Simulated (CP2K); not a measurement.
# A workflow on CH6BGaS (SMILES B[CH2][GaH][SH])

Wanted: a geometry optimisation (singlet CH6BGaS, GFN2-xTB), then energy and gradient (triplet CH6BGaS, GFN2-xTB), then a structure relaxation (triplet CH6BGaS, GFN2-xTB), then energy and forces (singlet CH6BGaS, GFN2-xTB) of CH6BGaS and its partners. 

The calculation is run with CP2K 2026.2.

## (1) Starting point

The species is CH6BGaS (10 atoms), typed as a singlet with charge 0. SMILES: `B[CH2][GaH][SH]`. Geometry: a GFN2-xTB relaxation, a rough one for these elements and not checked as a minimum. The run starts from this shape.

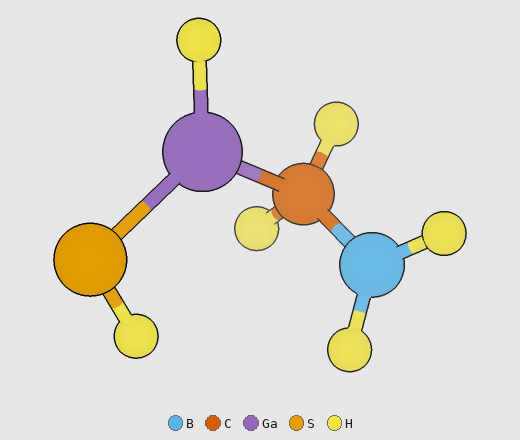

Viewed from a chosen angle; boron blue, carbon orange, gallium purple, sulfur amber, hydrogen yellow.

## (2) A structure relaxation at GFN2-xTB (run 1)

molecule.xyz reads:

```xyz
10

B     -1.305730     0.484780    -0.581260
C     -0.706280    -0.839460    -0.086750
Ga     0.913040    -0.127990     0.996110
S      2.677330     0.791960    -0.007910
H     -0.889950     0.993160    -1.555730
H     -2.129430     1.032520     0.048610
H     -0.265250    -1.495260    -0.845220
H     -1.296490    -1.426320     0.620020
H      0.981720    -0.248830     2.577950
H      2.021050     0.835440    -1.165820
```

molecule.inp reads:

```
&GLOBAL
 PROJECT molecule
 RUN_TYPE GEO_OPT
 PRINT_LEVEL LOW
&END GLOBAL

&FORCE_EVAL
 METHOD QS
 &DFT
  CHARGE 0
  MULTIPLICITY 1
  ! Quickstep
  &QS
   METHOD XTB
   EPS_DEFAULT 1.0E-10
   &XTB
    GFN_TYPE TBLITE
    &TBLITE
     METHOD GFN2
    &END TBLITE
    CHECK_ATOMIC_CHARGES F
   &END XTB
  &END QS
  ! cluster boundary conditions
  &POISSON
   PERIODIC NONE
   POISSON_SOLVER ANALYTIC
  &END POISSON
  ! SCF settings
  &SCF
   SCF_GUESS ATOMIC
   EPS_SCF 1.0E-06
   MAX_SCF 150
   ADDED_MOS 8
   &DIAGONALIZATION
    ALGORITHM STANDARD
   &END DIAGONALIZATION
   &MIXING
    METHOD DIRECT_P_MIXING
    ALPHA 0.4
   &END MIXING
  &END SCF
  ! extra output
  &PRINT
   &MOMENTS
    PERIODIC F
    REFERENCE COM
    MAX_MOMENT 1
   &END MOMENTS
   &MULLIKEN OFF
   &END MULLIKEN
   &HIRSHFELD OFF
   &END HIRSHFELD
  &END PRINT
 &END DFT
 ! atoms, cell and kinds
 &SUBSYS
  ! vacuum box
  &CELL
   ABC [angstrom] 20.8 18.5 20.1
   PERIODIC NONE
  &END CELL
  &TOPOLOGY
   COORD_FILE_NAME molecule.xyz
   COORD_FILE_FORMAT XYZ
   &CENTER_COORDINATES
   &END CENTER_COORDINATES
  &END TOPOLOGY
 &END SUBSYS
&END FORCE_EVAL

! ionic moves
&MOTION
 &GEO_OPT
  OPTIMIZER LBFGS
  MAX_ITER 100
  MAX_FORCE 4.5E-04
  RMS_FORCE 3.0E-04
 &END GEO_OPT
 &PRINT
  &TRAJECTORY
   &EACH
    GEO_OPT 1
   &END EACH
  &END TRAJECTORY
  &FORCES ON
   &EACH
    GEO_OPT 1
   &END EACH
  &END FORCES
  &RESTART OFF
  &END RESTART
  &RESTART_HISTORY OFF
  &END RESTART_HISTORY
 &END PRINT
&END MOTION
```

Launch:

```sh
$ OMP_NUM_THREADS=1 cp2k.psmp molecule.inp > molecule.out
```

The program printed:

```text
CP2K| version string:                                       CP2K version 2026.2
 CP2K| Input file name                                              molecule.inp

[... 108 lines left out ...]
  *** SCF run converged in    15 steps ***
[... 54 lines left out ...]
  Electrostatic energy:                                         0.05352519479384
[... 52 lines left out ...]
  Electronic entropic energy:                                  -0.00000000000000
[... 46 lines left out ...]
  molecule-FINAL-1_1.xyz
[... 41 lines left out ...]
 TB_DIPOLE| Derivative [a.u.]       0.00000000       0.00000000       0.00000000
[... 29 lines left out ...]
 -------------------------------------------------------------------------------
```

Run time: 1.1 s. Hardware: 1 thread of AMD EPYC 7R43 (Zen 3), shared host; peak memory 0.18 GiB.

## (3) The triplet: energy and forces at GFN2-xTB (run 2)

molecule.xyz reads:

```xyz
10

B      8.820297     9.966004     8.957768
C      9.419663     8.642076     9.452093
Ga    11.039222     9.353602    10.535171
S     12.803004    10.273282     9.530756
H      9.236082    10.474682     7.983271
H      7.996547    10.513783     9.587545
H      9.860909     7.986209     8.693558
H      8.829684     8.055006    10.158760
H     11.107705     9.232620    12.116766
H     12.147396    10.316436     8.373211
```

mol.inp reads:

```
&GLOBAL
    PROJECT_NAME mol
    RUN_TYPE ENERGY_FORCE
    PRINT_LEVEL MEDIUM
&END

&FORCE_EVAL
    METHOD QS
    &DFT
        MULTIPLICITY 3
        UNRESTRICTED_KOHN_SHAM T
        &QS
            METHOD XTB
            EPS_DEFAULT 1.0E-10
            &XTB
                GFN_TYPE TBLITE
                &TBLITE
                    METHOD GFN2
                &END
                CHECK_ATOMIC_CHARGES F
            &END
        &END
        &POISSON
            PERIODIC NONE
            POISSON_SOLVER ANALYTIC
        &END
        &SCF
            SCF_GUESS ATOMIC
            EPS_SCF 1.0E-06
            MAX_SCF 150
            ADDED_MOS 2
            &DIAGONALIZATION
                ALGORITHM STANDARD
            &END
            &MIXING
                METHOD DIRECT_P_MIXING
                ALPHA 0.4
            &END
            &SMEAR ON
                METHOD FERMI_DIRAC
                ELECTRONIC_TEMPERATURE [K] 300
            &END
        &END
        &PRINT
            &MOMENTS
                PERIODIC F
                REFERENCE COM
                MAX_MOMENT 1
            &END
            &MO ON
                ENERGIES T
                OCCUPATION_NUMBERS T
                NDIGITS 6
                &EACH
                    QS_SCF 0
                &END
                ADD_LAST NUMERIC
            &END
            &HIRSHFELD OFF
            &END
        &END
    &END
    # atoms, cell and kinds
    &SUBSYS
        # vacuum box
        &CELL
            ABC 20.8 18.5 20.1
            PERIODIC NONE
        &END
        &TOPOLOGY
            COORD_FILE_NAME molecule.xyz
            COORD_FILE_FORMAT XYZ
            &CENTER_COORDINATES
            &END
        &END
    &END
    &PRINT
        &FORCES ON
        &END
    &END
&END
```

Launch:

```sh
$ OMP_NUM_THREADS=1 cp2k.psmp -i mol.inp -o mol.out
```

The program printed:

```text
CP2K| version string:                                       CP2K version 2026.2
 CP2K| Input file name                                                   mol.inp

[... 221 lines left out ...]
  Step     Update method      Time    Convergence         Total energy    Change
[... 23 lines left out ...]
  Self-consistent dispersion energy:                           -0.00588735042742
[... 6 lines left out ...]
  Total energy (extrapolated to T->0):                        -10.87232271125551
[... 15 lines left out ...]
 TB_DIPOLE| Derivative [a.u.]       0.00000000       0.00000000       0.00000000
[... 67 lines left out ...]
 -------------------------------------------------------------------------------
```

Wall time 1 s (1 thread of AMD EPYC 7R43 (Zen 3), shared host); peak memory 0.18 GiB.

## (4) The triplet: a geometry optimisation at GFN2-xTB (run 3)

molecule.xyz is that of step 3.

molecule.inp reads:

```
&GLOBAL
   PROJECT_NAME molecule
   RUN_TYPE GEO_OPT
   PRINT_LEVEL LOW
&END GLOBAL

&FORCE_EVAL
   METHOD Quickstep
   &DFT
      MULTIPLICITY 3
      UKS T
      &QS
         METHOD XTB
         EPS_DEFAULT 1.0E-10
         &XTB
            GFN_TYPE TBLITE
            &TBLITE
               METHOD GFN2
            &END TBLITE
            CHECK_ATOMIC_CHARGES F
         &END XTB
      &END QS
      &POISSON
         PERIODIC NONE
         POISSON_SOLVER ANALYTIC
      &END POISSON
      &SCF
         SCF_GUESS ATOMIC
         EPS_SCF 1.0E-06
         MAX_SCF 150
         ADDED_MOS 2
         &DIAGONALIZATION
            ALGORITHM STANDARD
         &END DIAGONALIZATION
         &MIXING
            METHOD DIRECT_P_MIXING
            ALPHA 0.4
         &END MIXING
         &SMEAR ON
            METHOD FERMI_DIRAC
            ELECTRONIC_TEMPERATURE [K] 300
         &END SMEAR
      &END SCF
      &PRINT
         &MOMENTS
            PERIODIC F
            REFERENCE COM
            MAX_MOMENT 1
         &END MOMENTS
         &MULLIKEN OFF
         &END MULLIKEN
         &HIRSHFELD OFF
         &END HIRSHFELD
      &END PRINT
   &END DFT
   &SUBSYS
      &CELL
         ABC 20.8 18.5 20.1
         PERIODIC NONE
      &END CELL
      &TOPOLOGY
         COORD_FILE_NAME molecule.xyz
         COORD_FILE_FORMAT XYZ
         &CENTER_COORDINATES
         &END CENTER_COORDINATES
      &END TOPOLOGY
   &END SUBSYS
&END FORCE_EVAL

&MOTION
   &GEO_OPT
      OPTIMIZER LBFGS
      MAX_ITER 100
      MAX_FORCE 4.5E-04
      RMS_FORCE 3.0E-04
   &END GEO_OPT
   &PRINT
      &TRAJECTORY
         &EACH
            GEO_OPT 1
         &END EACH
      &END TRAJECTORY
      &FORCES ON
         &EACH
            GEO_OPT 1
         &END EACH
      &END FORCES
      &RESTART OFF
      &END RESTART
      &RESTART_HISTORY OFF
      &END RESTART_HISTORY
   &END PRINT
&END MOTION
```

Launch:

```sh
$ OMP_NUM_THREADS=1 cp2k.psmp -i molecule.inp > molecule.out 2>&1
```

The program printed:

```text
CP2K| version string:                                       CP2K version 2026.2
 CP2K| Input file name                                              molecule.inp

[... 117 lines left out ...]
  *** SCF run converged in    16 steps ***
[... 62 lines left out ...]
  Electrostatic energy:                                         0.03790934825561
[... 59 lines left out ...]
  Electronic entropic energy:                                  -0.00000000000000
[... 46 lines left out ...]
  molecule-FINAL-1_1.xyz
[... 50 lines left out ...]
 TB_DIPOLE| Derivative [a.u.]       0.00000000       0.00000000       0.00000000
[... 29 lines left out ...]
 -------------------------------------------------------------------------------
```

It took 1.2 s on 1 thread of AMD EPYC 7R43 (Zen 3), shared host; peak memory 0.19 GiB.

## (5) Energy and gradient at GFN2-xTB (run 4)

molecule.xyz reads:

```xyz
10

B      8.820402     9.966251     8.957677
C      9.420118     8.641877     9.451977
Ga    11.039356     9.353761    10.535241
S     12.803245    10.273286     9.530940
H      9.236251    10.474789     7.983488
H      7.996677    10.513658     9.587594
H      9.861198     7.986460     8.693549
H      8.829986     8.054919    10.158653
H     11.107872     9.232718    12.116741
H     12.147648    10.316021     8.372854
```

qs.inp reads:

```
&FORCE_EVAL
    METHOD Quickstep
    &DFT
        &QS
            METHOD XTB
            EPS_DEFAULT 1.0E-10
            &XTB
                GFN_TYPE TBLITE
                &TBLITE
                    METHOD GFN2
                &END
                CHECK_ATOMIC_CHARGES F
            &END
        &END
        &POISSON
            PERIODIC NONE
            POISSON_SOLVER ANALYTIC
        &END
        &SCF
            SCF_GUESS ATOMIC
            EPS_SCF 1.0E-06
            MAX_SCF 150
            ADDED_MOS 8
            &DIAGONALIZATION
                ALGORITHM STANDARD
            &END
            &MIXING
                METHOD DIRECT_P_MIXING
                ALPHA 0.4
            &END
        &END
        &PRINT
            &MOMENTS
                PERIODIC F
                REFERENCE COM
                MAX_MOMENT 1
            &END
            &MO ON
                ENERGIES T
                OCCUPATION_NUMBERS T
                NDIGITS 6
                &EACH
                    QS_SCF 0
                &END
                ADD_LAST NUMERIC
            &END
            &HIRSHFELD OFF
            &END
        &END
    &END
    &SUBSYS
        &CELL
            ABC 20.8 18.5 20.1
            PERIODIC NONE
        &END
        &TOPOLOGY
            COORD_FILE_NAME molecule.xyz
            COORD_FILE_FORMAT XYZ
            &CENTER_COORDINATES
            &END
        &END
    &END
    &PRINT
        &FORCES ON
        &END
    &END
&END
&GLOBAL
    PROJECT qs
    RUN_TYPE ENERGY_FORCE
    PRINT_LEVEL MEDIUM
&END
```

Launch:

```sh
$ OMP_NUM_THREADS=1 cp2k.psmp -i qs.inp -o qs.out
```

The program printed:

```text
CP2K| version string:                                       CP2K version 2026.2
 CP2K| Input file name                                                    qs.inp

[... 213 lines left out ...]
  Step     Update method      Time    Convergence         Total energy    Change
[... 22 lines left out ...]
  Self-consistent dispersion energy:                           -0.00588709608924
[... 6 lines left out ...]
  Total energy (extrapolated to T->0):                        -10.87232300403391
[... 15 lines left out ...]
 TB_DIPOLE| Derivative [a.u.]       0.00000000       0.00000000       0.00000000
[... 55 lines left out ...]
 -------------------------------------------------------------------------------
```

Wall time 1 s (1 thread of AMD EPYC 7R43 (Zen 3), shared host); peak memory 0.18 GiB.

## (6) Results

| quantity | value |
| --- | --- |
| run 1, GFN2-xTB: total energy at the end | -10.87232 Eh |
| run 1, GFN2-xTB: dipole moment (from atomic charges alone) | 1.92 D |
| run 4, GFN2-xTB: dipole moment (from atomic charges alone) | 1.93 D |
| run 4, GFN2-xTB: HOMO energy | -10.92 eV |
| run 4, GFN2-xTB: LUMO energy | -7.14 eV |
| run 4, GFN2-xTB: HOMO–LUMO gap | 3.79 eV |
| run 4, GFN2-xTB: largest force on an atom | 0.014 eV/Å |
| triplet, run 2 | no result (the spin typed was ignored) |
| triplet, run 3 | no result (the spin typed was ignored) |

What this shows: The optimisation (run 1, GFN2-xTB) took 1 steps and changed the energy by -0.000 eV. Mulliken charges (run 4, GFN2-xTB) run from -0.29 on S4 to +0.23 on B1. 2 of the 4 runs gave no usable result.
